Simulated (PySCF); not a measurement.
# Run report: Si³⁺, atomic calculation

Si³⁺, configuration 1s2 2s2 2p6 3s1, multiplicity 2. Computed at this level: unrestricted BHandHLYP, x2c-TZVPPall, spin-free X2C-1e, Gaussian nucleus (PySCF).

Key numbers:

- outcome: converged
- total energy: −287.867164 hartree
- ⟨S²⟩: 0.750
- SCF iterations: 5
- hardware: 1 CPU thread, shared host

The input:
```python
from pyscf import gto, scf, dft, mp, cc
import basis_set_exchange as bse
mol = gto.M(atom="Si 0 0 0", charge=3, spin=1, symmetry="D2h",
            basis=gto.basis.parse(bse.get_basis("x2c-TZVPPall", elements=["Si"], fmt="nwchem")),
            nucmod="G")
mf = dft.UKS(mol, xc="BHANDHLYP").sfx2c1e()
mf.irrep_nelec = {'Ag': (3, 2), 'B1u': (1, 1), 'B2u': (1, 1), 'B3u': (1, 1)}
mf.kernel()
```

The script is an equivalent of what the driver set up; the driver started from orbitals of its own, so the log can be shorter than this script's would be, and it computed the properties (radii, ⟨L²⟩, response) afterwards. It held the occupations shell by shell, which the script's counts by irreducible representation don't always enforce.

Log (extracts):
```
damping factor = 0
level_shift factor = 0
DIIS = <class 'pyscf.scf.diis.CDIIS'>
diis_start_cycle = 1
diis_space = 10
diis_damp = 0
SCF conv_tol = 1e-09
SCF conv_tol_grad = None
number electrons alpha = 6  beta = 5
XC functionals = BHANDHLYP
    A. D. Becke.,  J. Chem. Phys. 98, 1372 (1993)
    Defined through Gaussian implementation.
cycle= 1 E= -287.867156468596  delta_E= -0.00178  |g|= 0.0063  |ddm|= 0.0643
cycle= 2 E= -287.867163913102  delta_E= -7.44e-06  |g|= 0.000993  |ddm|= 0.00998
cycle= 3 E= -287.867164073094  delta_E= -1.6e-07  |g|= 0.000283  |ddm|= 0.00132
cycle= 4 E= -287.86716408222  delta_E= -9.13e-09  |g|= 1.59e-05  |ddm|= 0.000261
cycle= 5 E= -287.867164082293  delta_E= -7.37e-11  |g|= 5.33e-07  |ddm|= 4.24e-05
converged SCF energy = -287.867164082293  <S^2> = 0.75000625  2S+1 = 2.0000062
```

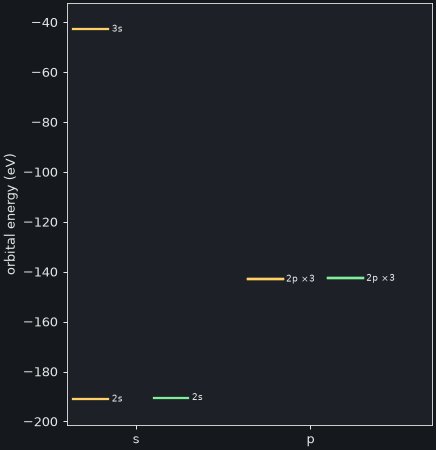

*Orbital energies of the mean field, from the top down to −191.1 eV, by angular momentum, α spin at the left of each column and β at the right; ×n counts the orbitals under one label.*

The highest filled orbital is 3s α at −42.8 eV, the lowest empty one s β at −36.2 eV.
